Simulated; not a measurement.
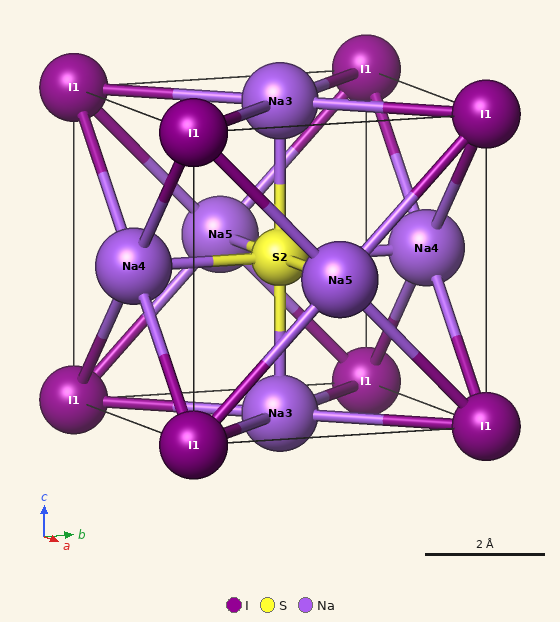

The structure as given in the input (ball-and-stick view of the cell of the calculation, seen slightly off an axis; atoms are numbered from 1 in the order of the input). An atom can appear more than once, as a periodic image.

## Na₃SI: geometry relaxation (part 1 of 2)

Na₃SI (5 atoms in the cell), computed with DFT, PBEsol, plane waves, PAW, no spin polarisation.

The structure was built on a prototype by a generator; it need not be a known phase. Figures and captions count atoms from 1; the log counts them from 0 in places.

## Input file
```yaml
crystal:
  lattice:
    - [5.3171617, 0.0, 0.0]
    - [0.0, 5.3171617, 0.0]
    - [0.0, 0.0, 5.3171617]
  atoms:
    - { symbol: I, position: [0.0, 0.0, 0.0] }
    - { symbol: S, position: [0.5, 0.5, 0.5] }
    - { symbol: Na, position: [0.5, 0.5, 0.0] }
    - { symbol: Na, position: [0.5, 0.0, 0.5] }
    - { symbol: Na, position: [0.0, 0.5, 0.5] }
kpoints:
  mp_grid: { grid: [4, 4, 4] }
hamiltonian:
  xc: pbesol
scf:
  occupations: { method: fermi_dirac, width: 0.03 }
relax:
  f_tol: 0.01
  cell: {}
  max_steps: 120
output:
  write_density: true
  write_potential: true
  elf: true
  volumetric_format: npy
```

Hardware: 2 threads of Intel Xeon @ 2.50GHz (Skylake/Cascade Lake), 32 GiB of memory available, shared host.

Launched with:
```bash
dft run input.yaml --threads 2 --pin off --max-ram 2211MiB --backend cpu --events-out ev --progress --plain --runs-dir out
```

## Log
```
Engine: dft, x86_64-unknown-linux-gnu
Pseudopotentials: kind: paw
Pseudopotential: I, paw, valence charge 17, recommended cutoff 420 eV (normal), I.paw
Pseudopotential: S, paw, valence charge 6, recommended cutoff 420 eV (normal), S.paw
Pseudopotential: Na, paw, valence charge 9, recommended cutoff 420 eV (normal), Na.paw
Functional definition: PBEsol
  exchange = pbesol_x
  correlation = pbesol_c
Crystal: 5 atoms, lattice volume = 150.328 Å³
Basis set: ecut = 420 eV, 2945 PW (Γ), exchange–correlation on 72×72×72 points (8 copies of the dense FFT grid, shifted against one another)
Bands: 30, of which v1, the nominal top of the filled ones, is band 25 counted from 1 (24 counted from 0)
Symmetry: 48 space group operations
Space group: Pm-3m (ITA 221), of the structure as read, at distance tolerance 5.3e-5 Å
k-points: 10 of 64
Non-local potential: I, projectors of the file, l = 0: 2, l = 1: 2, l = 2: 2, l = 3: 2
Non-local potential: S, projectors of the file, l = 0: 2, l = 1: 2, l = 2: 2
Non-local potential: Na, projectors of the file, l = 0: 3, l = 1: 2, l = 2: 1
PAW form: soft (Blöchl's): semilocal exchange-correlation on the pseudo side does not see the compensation charge
PAW frozen core: I, regenerated for the run's functional, and the local potential with it (the file was generated under x = pbe(κ = 0.804, μ = 0.2195149727645171), c = pbe(β = 0.06672455060314922))
PAW frozen core: S, regenerated for the run's functional, and the local potential with it (the file was generated under x = pbe(κ = 0.804, μ = 0.2195149727645171), c = pbe(β = 0.06672455060314922))
PAW frozen core: Na, regenerated for the run's functional, and the local potential with it (the file was generated under x = pbe(κ = 0.804, μ = 0.2195149727645171), c = pbe(β = 0.06672455060314922))
PAW one-centre angular grid: I, 590 points (default); XC on 64 Gauss nodes
PAW one-centre angular grid: S, 110 points (default); XC on 64 Gauss nodes
PAW one-centre angular grid: Na, 110 points (default); XC on 64 Gauss nodes
Initial density: superposition of atomic densities (neutral atoms: chi_scale 0, normalization atom), corrected by the library's trained network
Initial wavefunctions: pseudopotential atomic-orbital guess
Functional: x = pbesol(κ = 0.804, μ = 0.12345679012345678), c = pbesol(β = 0.046)
SCF iter   1: F=—  HF=-12750.299214 eV  |F-HF|=—  |Δ(HF+E_count)|=         —  Δρ=2.38e-3  dr2=1.05e-2  ethr=1.77e-3  ⟨swp⟩=8.3  Hψ=1386  notcnv=0
preconditioner: auto → Resta (q_TF=auto, 2.271 Å⁻¹)  ε∞=2.9  [insulator: Δε(μ)=2.376 eV  Ē_g=8.749 eV  σ=0.030 eV  W_gap=1.00  n_scr=26 (ndim 8)  ℏωp=12.1 eV  f_vac=0.111  D(μ)=0.00/eV (n_scr^D=0)  ε∞_Penn≈2.9]
SCF iter   2: F=—  HF=-12750.293132 eV  |F-HF|=—  |Δ(HF+E_count)|=   6.08e-3  Δρ=1.11e-3  dr2=3.34e-3  ethr=2.10e-5  ⟨swp⟩=2.1  Hψ=586  notcnv=0  defer=5
SCF iter   3: F=—  HF=-12750.292527 eV  |F-HF|=—  |Δ(HF+E_count)|=   6.05e-4  Δρ=3.77e-4  dr2=3.00e-4  ethr=6.68e-6  ⟨swp⟩=2.4  Hψ=569  notcnv=0  defer=6
SCF iter   4: F=—  HF=-12750.292461 eV  |F-HF|=—  |Δ(HF+E_count)|=   6.57e-5  Δρ=1.41e-4  dr2=4.19e-5  ethr=6.00e-7  ⟨swp⟩=2.0  Hψ=504  notcnv=0  defer=6
SCF iter   5: F=—  HF=-12750.292219 eV  |F-HF|=—  |Δ(HF+E_count)|=   2.42e-4  Δρ=3.77e-5  dr2=4.30e-6  ethr=8.38e-8  ⟨swp⟩=2.0  Hψ=350  notcnv=0  defer=6
SCF iter   6: F=—  HF=-12750.292220 eV  |F-HF|=—  |Δ(HF+E_count)|=   9.78e-7  Δρ=1.40e-5  dr2=2.61e-7  ethr=8.60e-9  ⟨swp⟩=3.0  Hψ=496  notcnv=0  defer=6
SCF iter   7: F=-12750.292220 eV  HF=-12750.292220 eV  |F-HF|=1.40e-8  |Δ(HF+E_count)|=   5.51e-9  Δρ=3.49e-6  dr2=2.73e-8  ethr=2.00e-10  ⟨swp⟩=8.0  Hψ=1927  notcnv=0
SCF 1 converged in 7 iterations: F = -12750.292220 eV  dr2 = 2.73e-8
  greatest PAW one-centre occupation: 0.999 electrons in one spin orbital (limit 2), on the Na atom at site 4 (counted from 0), in its partial waves of l = 0
relax step   1: F+E_penalty+E_count = -12750.29221982 eV  Δ(F+E_penalty+E_count) = +0.000e0 eV  max|allowed force component| = 4.770e-29 eV/Å  Δτ_max = 0.0000 Å  P = -0.665 GPa  Ω = 150.328 Å³  (7 SCF iters, dr2 threshold 1.00e-7 eV, accepted)
Crystal: 5 atoms, lattice volume = 147.924 Å³
Initial density: handed on by an earlier stage of this run
Initial wavefunctions: those handed on with the density
iter 1 solved again at ethr=6.93e-6 eV; its pass at ethr=3.10e-3 eV (dr2=3.47e-3 eV) is discarded
SCF iter   1: F=—  HF=-12750.301834 eV  |F-HF|=—  |Δ(HF+E_count)|=         —  Δρ=8.17e-4  dr2=3.44e-3  ethr=6.93e-6  ⟨swp⟩=2.0  Hψ=1765  notcnv=0
preconditioner: auto → Resta (q_TF=auto, 2.277 Å⁻¹)  ε∞=2.9  [insulator: Δε(μ)=2.450 eV  Ē_g=8.827 eV  σ=0.030 eV  W_gap=1.00  n_scr=26 (ndim 8)  ℏωp=12.2 eV  f_vac=0.096  D(μ)=0.00/eV (n_scr^D=0)  ε∞_Penn≈2.9]
SCF iter   2: F=—  HF=-12750.300693 eV  |F-HF|=—  |Δ(HF+E_count)|=   1.14e-3  Δρ=3.06e-4  dr2=5.37e-4  ethr=6.88e-6  ⟨swp⟩=2.1  Hψ=401  notcnv=0
SCF iter   3: F=—  HF=-12750.300476 eV  |F-HF|=—  |Δ(HF+E_count)|=   2.17e-4  Δρ=1.35e-4  dr2=6.71e-5  ethr=1.07e-6  ⟨swp⟩=2.0  Hψ=354  notcnv=0
SCF iter   4: F=—  HF=-12750.300153 eV  |F-HF|=—  |Δ(HF+E_count)|=   3.23e-4  Δρ=4.40e-5  dr2=4.88e-6  ethr=1.34e-7  ⟨swp⟩=2.4  Hψ=406  notcnv=0
SCF iter   5: F=-12750.300153 eV  HF=-12750.300153 eV  |F-HF|=1.06e-8  |Δ(HF+E_count)|=   7.79e-7  Δρ=1.53e-5  dr2=2.97e-7  ethr=1.00e-9  ⟨swp⟩=6.9  Hψ=2062  notcnv=0
SCF 2 converged in 5 iterations: F = -12750.300153 eV  dr2 = 2.97e-7
relax step   2: F+E_penalty+E_count = -12750.30015337 eV  Δ(F+E_penalty+E_count) = -7.934e-3 eV  max|allowed force component| = 3.418e-29 eV/Å  Δτ_max = 0.0000 Å  P = -0.374 GPa  Ω = 147.924 Å³  energy of the carried Pulay correction = +1.060e-4 eV  (5 SCF iters, dr2 threshold 5.00e-7 eV, accepted)
Crystal: 5 atoms, lattice volume = 144.940 Å³
Basis set: ecut = 420 eV, 2897 PW (Γ), exchange–correlation on 72×72×72 points (8 copies of the dense FFT grid, shifted against one another)
iter 1 solved again at ethr=1.10e-5 eV; its pass at ethr=3.10e-3 eV (dr2=5.52e-3 eV) is discarded
SCF iter   1: F=—  HF=-12750.306129 eV  |F-HF|=—  |Δ(HF+E_count)|=         —  Δρ=1.05e-3  dr2=5.52e-3  ethr=1.10e-5  ⟨swp⟩=2.1  Hψ=1807  notcnv=0
preconditioner: auto → Resta (q_TF=auto, 2.285 Å⁻¹)  ε∞=2.9  [insulator: Δε(μ)=2.495 eV  Ē_g=8.888 eV  σ=0.030 eV  W_gap=1.00  n_scr=26 (ndim 8)  ℏωp=12.3 eV  f_vac=0.089  D(μ)=0.00/eV (n_scr^D=0)  ε∞_Penn≈2.9]
SCF iter   2: F=—  HF=-12750.304307 eV  |F-HF|=—  |Δ(HF+E_count)|=   1.82e-3  Δρ=3.91e-4  dr2=8.63e-4  ethr=1.10e-5  ⟨swp⟩=2.2  Hψ=402  notcnv=0
SCF iter   3: F=—  HF=-12750.303965 eV  |F-HF|=—  |Δ(HF+E_count)|=   3.42e-4  Δρ=1.75e-4  dr2=1.06e-4  ethr=1.73e-6  ⟨swp⟩=2.1  Hψ=371  notcnv=0
SCF iter   4: F=—  HF=-12750.303603 eV  |F-HF|=—  |Δ(HF+E_count)|=   3.62e-4  Δρ=5.47e-5  dr2=7.15e-6  ethr=2.12e-7  ⟨swp⟩=2.4  Hψ=412  notcnv=0
SCF iter   5: F=—  HF=-12750.303604 eV  |F-HF|=—  |Δ(HF+E_count)|=   1.31e-6  Δρ=1.89e-5  dr2=4.82e-7  ethr=1.43e-8  ⟨swp⟩=2.0  Hψ=468  notcnv=0
SCF iter   6: F=-12750.303604 eV  HF=-12750.303604 eV  |F-HF|=6.09e-8  |Δ(HF+E_count)|=   1.90e-7  Δρ=5.02e-6  dr2=3.87e-8  ethr=7.00e-10  ⟨swp⟩=8.6  Hψ=1921  notcnv=0
SCF 3 converged in 6 iterations: F = -12750.303604 eV  dr2 = 3.87e-8
  greatest PAW one-centre occupation: 0.999 electrons in one spin orbital (limit 2), on the Na atom at site 2 (counted from 0), in its partial waves of l = 0
relax step   3: F+E_penalty+E_count = -12750.30360421 eV  Δ(F+E_penalty+E_count) = -3.451e-3 eV  max|allowed force component| = 9.223e-30 eV/Å  Δτ_max = 0.0000 Å  P = +0.025 GPa  Ω = 144.940 Å³  energy of the carried Pulay correction = +2.400e-4 eV  (6 SCF iters, dr2 threshold 3.50e-7 eV, accepted)
Initial wavefunctions: pseudopotential atomic-orbital guess (no wavefunctions were taken with the density)
iter 1 solved again at ethr=9.28e-7 eV; its pass at ethr=3.10e-3 eV (dr2=4.64e-4 eV) is discarded
SCF iter   1: F=—  HF=-12750.303635 eV  |F-HF|=—  |Δ(HF+E_count)|=         —  Δρ=2.13e-5  dr2=1.39e-7  ethr=9.28e-7  ⟨swp⟩=3.1  Hψ=2150  notcnv=0
eigensolver tolerance schedule: the retry pair's looser diagonalisation over-reported the residual by 3333.58 of it (diagonalisation noise at 651.52 of the residual, at the tolerance the schedule requests for it); recorded, not acted on — ethr = c·dr2/N_el stays at c = 1.0e-1
preconditioner: auto → Resta (q_TF=auto, 2.285 Å⁻¹)  ε∞=2.9  [insulator: Δε(μ)=2.472 eV  Ē_g=8.894 eV  σ=0.030 eV  W_gap=1.00  n_scr=26 (ndim 8)  ℏωp=12.3 eV  f_vac=0.088  D(μ)=0.00/eV (n_scr^D=0)  ε∞_Penn≈2.9]
SCF iter   2: F=—  HF=-12750.303313 eV  |F-HF|=—  |Δ(HF+E_count)|=   3.22e-4  Δρ=1.19e-5  dr2=5.89e-8  ethr=2.78e-10  ⟨swp⟩=2.9  Hψ=666  notcnv=0
SCF iter   3: F=—  HF=-12750.303313 eV  |F-HF|=—  |Δ(HF+E_count)|=   5.78e-8  Δρ=3.16e-6  dr2=1.48e-8  ethr=1.18e-10  ⟨swp⟩=2.1  Hψ=478  notcnv=0
SCF iter   4: F=—  HF=-12750.303313 eV  |F-HF|=—  |Δ(HF+E_count)|=   1.82e-9  Δρ=9.79e-7  dr2=1.78e-9  ethr=2.96e-11  ⟨swp⟩=2.4  Hψ=436  notcnv=0
SCF iter   5: F=—  HF=-12750.303313 eV  |F-HF|=—  |Δ(HF+E_count)|=   1.89e-9  Δρ=2.68e-7  dr2=1.12e-10  ethr=3.55e-12  ⟨swp⟩=2.0  Hψ=380  notcnv=0
SCF iter   6: F=-12750.303313 eV  HF=-12750.303313 eV  |F-HF|=0.00e0  |Δ(HF+E_count)|=  2.29e-10  Δρ=9.57e-8  dr2=1.56e-11  ethr=1.00e-12  ⟨swp⟩=7.1  Hψ=1509  notcnv=0
SCF 4 converged in 6 iterations: F = -12750.303313 eV  dr2 = 1.56e-11
relax step   4: F+E_penalty+E_count = -12750.30331325 eV  Δ(F+E_penalty+E_count) = +2.910e-4 eV  max|allowed force component| = 1.153e-29 eV/Å  Δτ_max = 0.0000 Å  P = +0.027 GPa  Ω = 144.940 Å³  stress off target by 2.73e-2 GPa  SCF on the basis re-selected at this cell (its energy is not comparable with the rows above)  (6 SCF iters)
```

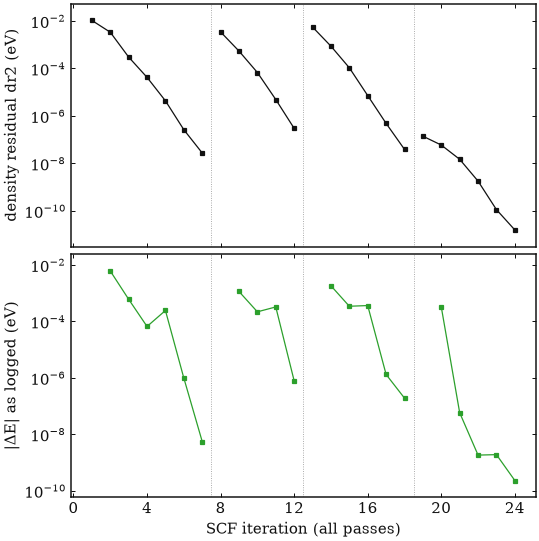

Convergence of the self-consistent field: density residual dr2 and size of the energy change against the SCF iteration. The dotted lines part the SCF passes of the relaxation: geometry steps, rejected trials and re-solves on a re-selected basis. The passes take 7, 5, 6 and 6 iterations.

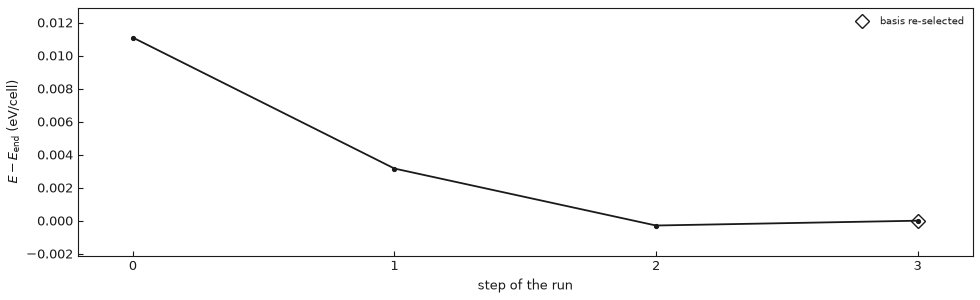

Progress of the relaxation, step by step (the first geometry is step 0 here and step 1 in the log).

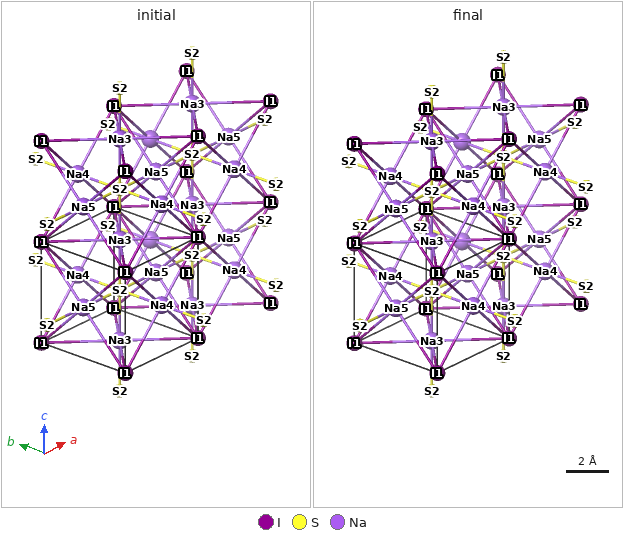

Before (left) and after (right) the relaxation, at one scale (ball-and-stick view of the cell of the calculation, repeated 2 × 1 × 2, with bonded neighbours outside it, seen at an oblique angle). After 2 geometry steps the energy has fallen by 11.4 meV per cell of the calculation. All forces vanish by symmetry, so only the cell relaxes. Pressure: −0.66 GPa at the start and 0.03 GPa at the end. No atom moves by more than 0.005 Å relative to the cell. The volume changes by −3.6 %, with a = b = c 5.317 → 5.253 Å (−1.2 %). Among the contacts that change: I1–Na3 3.760 → 3.714 Å, S2–Na3 2.659 → 2.626 Å. The space group stays Pm-3m (No. 221). A last SCF at the same geometry on a re-selected plane-wave basis shifts the energy by +0.3 meV per cell of the calculation. (Atoms are counted from 1 in the order of the input.)

Time and hardware: the PBEsol relaxation behind this (5 atoms in its input) took 5.9 s (wall time) on 2 threads of Intel Xeon Platinum 8259CL (Skylake/Cascade Lake). The machine was shared, so the time is rough. The program was a development build.
